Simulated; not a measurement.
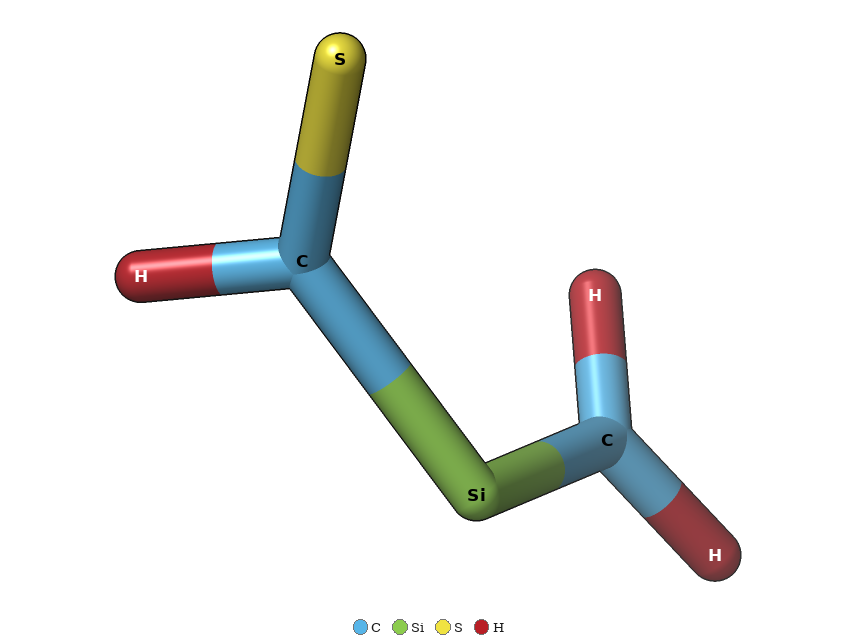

Rendered structure (stick style).

Charge −1, singlet. The geometry was computed by an optimisation with PBE0-D4/def2-TZVPD. No frequency run is at hand to confirm it as a minimum.

Q: Which formula does it have?

A: C₂H₃SSi⁻, 7 atoms: 2 carbon, 3 hydrogen, 1 sulfur and 1 silicon.

Q: What is the point group of this geometry?

A: C1.

The PBE0-D4/def2-TZVPD run behind this (7 atoms in its input) needed 1.8 min on 2 threads of Arm Neoverse V2. The host was shared with other jobs. The program was a development build.
